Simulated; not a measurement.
**Single-point calculation, with input and output: MnGa₃**

MnGa₃ (Fm-3m, 4 atoms in the cell), computed with DFT PBEsol, scalar-relativistic, plane waves, PAW, no spin polarisation.

The structure was built on a prototype by a generator; it need not be a known phase. It belongs to a series of runs on one base structure; here: volume nm: 1.1 V/V0. Figures and captions count atoms from 1; the log counts them from 0 in places.

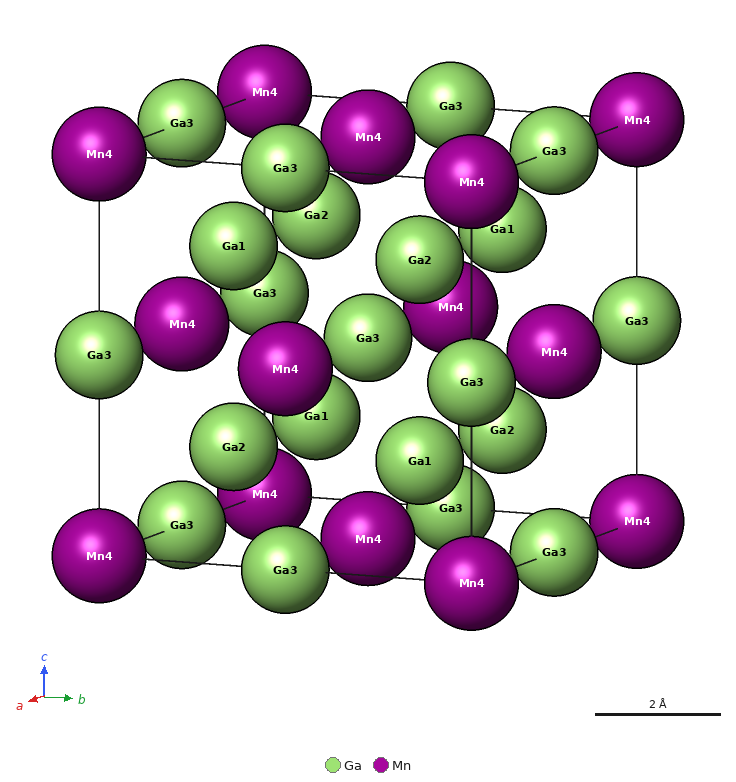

Fig. 1: The structure as given in the input (spheres-only view of the cell 4 times as large as that of the calculation, set on its symmetry axes, seen slightly off an axis; atoms are numbered from 1 in the order of the input). An atom can appear more than once, as a periodic image.

### The input
```yaml
crystal:
  lattice:
    - [0.0, 3.2794947189, 3.2794947189]
    - [3.2794947189, 0.0, 3.2794947189]
    - [3.2794947189, 3.2794947189, 0.0]
  atoms:
    - { symbol: Ga, position: [0.25, 0.25, 0.25] }
    - { symbol: Ga, position: [0.75, 0.75, 0.75] }
    - { symbol: Ga, position: [0.5, 0.5, 0.5] }
    - { symbol: Mn, position: [0.0, 0.0, 0.0] }
basis:
  ecutwfc: 420
kpoints:
  mp_grid: { grid: [12, 12, 12] }
hamiltonian:
  xc: pbesol
scf:
  occupations: { method: gaussian, width: 0.1 }
  lower_state_search: "off"
output:
  forces: true
  stress: true
  eigenvalues: true
```

Command:
```bash
dft run input.yaml --threads 1 --pin off --max-ram 2560MiB --backend cpu --events-out ev --progress --plain --runs-dir out
```

### Output
```
Engine: dft, x86_64-unknown-linux-gnu
Pseudopotentials: kind: paw
Pseudopotential: Ga, paw, valence charge 13, recommended cutoff 420 eV (normal), Ga.paw
Pseudopotential: Mn, paw, valence charge 15, recommended cutoff 420 eV (normal), Mn.paw
Functional definition: PBEsol
  exchange = pbesol_x
  correlation = pbesol_c
Crystal: 4 atoms, lattice volume = 70.542 Å³
Basis set: ecut = 420 eV, 1411 PW (Γ), exchange–correlation on 64×64×64 points (8 copies of the dense FFT grid, shifted against one another)
Bands: 33, of which v1, the nominal top of the filled ones, is band 27 counted from 1 (26 counted from 0)
Symmetry: 48 space group operations
Space group: Fm-3m (ITA 225), of the structure as read, at distance tolerance 4.1e-5 Å
k-points: 72 of 1728
Non-local potential: Ga, projectors of the file, l = 0: 2, l = 1: 2, l = 2: 3, l = 3: 1
Non-local potential: Mn, projectors of the file, l = 0: 3, l = 1: 2, l = 2: 3, l = 3: 1
PAW form: soft (Blöchl's): semilocal exchange-correlation on the pseudo side does not see the compensation charge
PAW frozen core: Ga, regenerated for the run's functional, and the local potential with it (the file was generated under x = pbe(κ = 0.804, μ = 0.2195149727645171), c = pbe(β = 0.06672455060314922))
PAW frozen core: Mn, regenerated for the run's functional, and the local potential with it (the file was generated under x = pbe(κ = 0.804, μ = 0.2195149727645171), c = pbe(β = 0.06672455060314922))
PAW one-centre angular grid: Ga, 590 points (default); XC on 64 Gauss nodes
PAW one-centre angular grid: Mn, 590 points (default); XC on 64 Gauss nodes
Initial density: superposition of atomic densities (neutral atoms: chi_scale 0, normalization atom), corrected by the library's trained network
Initial wavefunctions: pseudopotential atomic-orbital guess
Functional: x = pbesol(κ = 0.804, μ = 0.12345679012345678), c = pbesol(β = 0.046)
SCF iter   1: F=—  HF=-15096.116528 eV  |F-HF|=—  |Δ(HF+E_count)|=         —  Δρ=1.31e-2  dr2=1.35e-1  ethr=1.77e-3  ⟨swp⟩=5.2  Hψ=8086  notcnv=0
preconditioner: auto → Kerker (q_TF=auto, 2.609 Å⁻¹)  [metal: Δε(μ)=0.012 eV  Ē_g=12.995 eV  σ=0.100 eV  W_gap=0.07  n_scr=14 (ndim 8)  ℏωp=30.0 eV  f_vac=0.000  D(μ)=6.43/eV (n_scr^D=64)]
SCF iter   2: F=—  HF=-15096.110365 eV  |F-HF|=—  |Δ(HF+E_count)|=   6.16e-3  Δρ=6.21e-3  dr2=3.47e-2  ethr=2.50e-4  ⟨swp⟩=1.9  Hψ=3084  notcnv=0  defer=3
SCF iter   3: F=—  HF=-15096.108472 eV  |F-HF|=—  |Δ(HF+E_count)|=   1.89e-3  Δρ=9.39e-4  dr2=5.01e-4  ethr=6.42e-5  ⟨swp⟩=1.1  Hψ=2348  notcnv=0  defer=3
SCF iter   4: F=—  HF=-15096.108162 eV  |F-HF|=—  |Δ(HF+E_count)|=   3.10e-4  Δρ=3.51e-4  dr2=1.63e-4  ethr=9.27e-7  ⟨swp⟩=2.0  Hψ=3707  notcnv=0  defer=3
SCF iter   5: F=—  HF=-15096.108117 eV  |F-HF|=—  |Δ(HF+E_count)|=   4.47e-5  Δρ=1.22e-4  dr2=1.68e-5  ethr=3.03e-7  ⟨swp⟩=2.8  Hψ=4046  notcnv=0  defer=3
SCF iter   6: F=—  HF=-15096.108103 eV  |F-HF|=—  |Δ(HF+E_count)|=   1.37e-5  Δρ=2.69e-5  dr2=6.51e-7  ethr=3.12e-8  ⟨swp⟩=2.0  Hψ=2959  notcnv=0  defer=3
SCF iter   7: F=—  HF=-15096.108103 eV  |F-HF|=—  |Δ(HF+E_count)|=   4.50e-8  Δρ=1.21e-5  dr2=8.65e-8  ethr=1.85e-10  ⟨swp⟩=6.9  Hψ=10268  notcnv=0
SCF iter   8: F=-15096.108103 eV  HF=-15096.108103 eV  |F-HF|=6.77e-9  |Δ(HF+E_count)|=   7.76e-8  Δρ=3.53e-6  dr2=4.76e-9  ethr=1.60e-10  ⟨swp⟩=4.4  Hψ=8171  notcnv=0
SCF 1 converged in 8 iterations: F = -15096.108103 eV  dr2 = 4.76e-9
  greatest PAW one-centre occupation: 1.000 electrons in one spin orbital (limit 2), on the Mn atom at site 3 (counted from 0), in its partial waves of l = 1
```

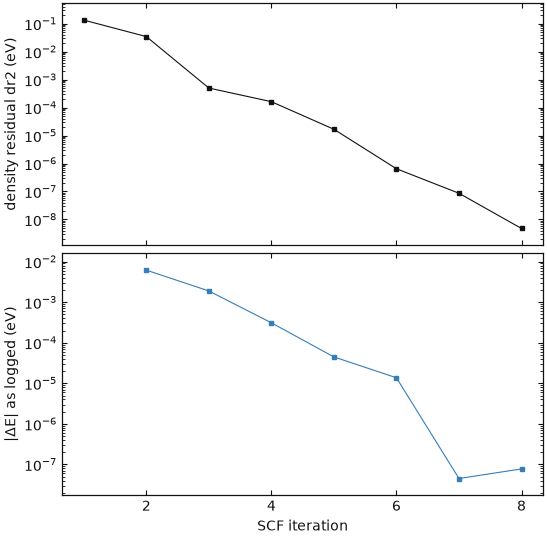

Fig. 2: Convergence of the self-consistent field: density residual dr2 and size of the energy change against the SCF iteration. The residual falls at every step.

```
SCF converged after 8 iterations
Free energy (F): -15096.108103 eV
Harris-Foulkes:  -15096.108103 eV  (|F-HF|=6.77e-9)
Internal energy: -15096.076085 eV  (E = F + TS)
E sigma→0 (E₀):  -15096.092094 eV
Entropy (-TS):   -0.032018 eV (-8.005 meV/atom)
Fermi energy:    10.555465 eV
--- Per-component energies (eV) ---
  E_band       = -360.827979
  E_kinetic    = 648.117620
  E_local      = -7311.479594  (includes V_loc(G=0)·N_el)
  E_nonlocal   = 1519.968488
  E_hartree    = 3313.066417
  E_xc         = -315.673156
  E_vxc        = -315.368037  (∫ρ·V_xc dr)
  E_paw        = -7116.277360  (= ΣΔE_a)
  E_vpaw       = -1528.199276  (= ΣTr[D̂ρ^β])
  E_aug_tail   = -0.000404  (compensation charges beyond the density's cutoff)
  E_ewald      = -5836.556680
  E_core_change = 2.758584  (= ΣΔE_core)
  E_smearing   = -0.032018  (= −TS)
  E_closure    = 0.000000  (closes the sum)
  Σ components = -15096.108103   (vs F -15096.108103, Δ=0.00e0)
--- Forces (eV/Å), atoms counted from 1 ---
  atom   1  Ga    -0.00000000     0.00000000    -0.00000000
  atom   2  Ga    -0.00000000    -0.00000000    -0.00000000
  atom   3  Ga     0.00000000     0.00000000    -0.00000000
  atom   4  Mn    -0.00000000    -0.00000000     0.00000000
  max |Σ_I F_I| component: 3.70e-17 eV/Å
--- Stress (GPa, compression-positive) ---
      -13.839333      -0.000000      -0.000000
       -0.000000     -13.839333       0.000000
       -0.000000       0.000000     -13.839333
  P = ⅓ Tr σ = -13.8393 GPa (-138.393 kbar)
--- Band table (eV; the first three rows and the last of 72) ---
  k-point 0: bands = ["-67.7855", "-36.6908", "-36.6908", "-36.6908", "-4.3584", "-4.3584", "-4.3510", "-4.3510", "-4.3510", "-4.1589", "-4.1589", "-4.1589", "-4.0919", "-4.0919", "-4.0163", "-4.0163", "-4.0163", "-3.9943", "-3.9943", "-0.0195", "8.7462", "8.7462", "8.7462", "8.7576", "10.1662", "10.1662", "10.6165", "11.3781", "11.3781", "11.3781", "13.2643", "13.2643", "13.2643"]
  k-point 1: bands = ["-67.7855", "-36.6908", "-36.6908", "-36.6908", "-4.3554", "-4.3554", "-4.3529", "-4.3528", "-4.3528", "-4.1561", "-4.1561", "-4.1529", "-4.0916", "-4.0916", "-4.0212", "-4.0185", "-4.0185", "-3.9954", "-3.9954", "0.0537", "7.8737", "8.7418", "8.7418", "9.4187", "10.0629", "10.0629", "10.0745", "11.4918", "11.4918", "11.8741", "13.1785", "13.1785", "13.1947"]
  k-point 2: bands = ["-67.7855", "-36.6909", "-36.6908", "-36.6908", "-4.3582", "-4.3582", "-4.3569", "-4.3466", "-4.3466", "-4.1482", "-4.1482", "-4.1370", "-4.0910", "-4.0910", "-4.0353", "-4.0246", "-4.0246", "-3.9987", "-3.9987", "0.2731", "6.8403", "8.7142", "8.7142", "9.1321", "9.8960", "9.8960", "10.4209", "11.6700", "11.6836", "11.6836", "12.8615", "12.8615", "13.6351"]
  k-point 71: bands = ["-67.7855", "-36.6910", "-36.6910", "-36.6909", "-4.3786", "-4.3721", "-4.3721", "-4.3158", "-4.2880", "-4.1382", "-4.1276", "-4.1276", "-4.1010", "-4.0782", "-4.0502", "-4.0502", "-4.0310", "-4.0310", "-3.9879", "3.7727", "4.0643", "4.0643", "6.1937", "9.6712", "9.6712", "10.2005", "10.2119", "10.6705", "12.4357", "12.6329", "12.6329", "13.9143", "17.0740"]
```

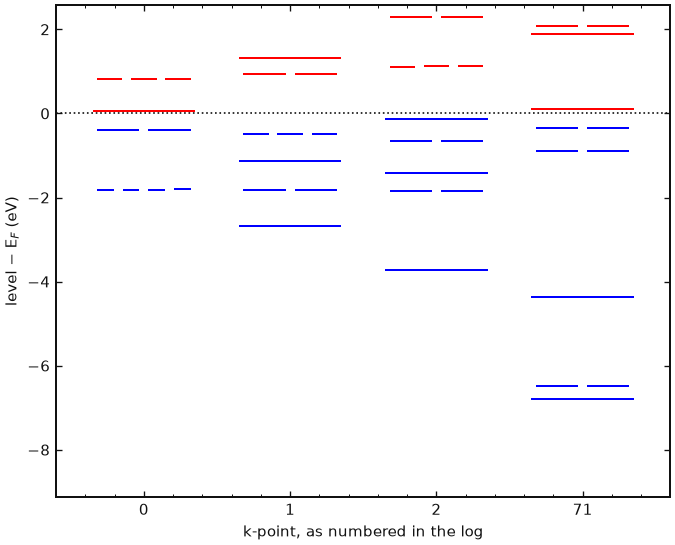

Fig. 3: Kohn–Sham levels near the Fermi level (dotted) at the few k-points that the log prints; levels within 0.02 eV of each other stand side by side. The system is metallic on the full mesh.

### Summary

| quantity | value |
| --- | --- |
| outcome | converged |
| space group (tolerance 0.01 Å) | Fm-3m (225) |
| electrons treated | 54 |
| free energy | −15096.1081 eV |
| Fermi energy | 10.555 eV |
| gap on the k-point mesh | none (metallic) |
| pressure | −13.84 GPa |
| largest force (length of the vector) | under 0.001 eV/Å |
| hardware | 1 thread of AMD EPYC (Zen 3), 189 GiB of memory available, shared host |
| wall time | 19 s |
| peak memory | 0.45 GiB |

### Notes

The run has no spin polarisation, so a magnetic state may lie lower. The cell is under a tension of 13.8 GPa at this level, so it is not at its equilibrium volume.
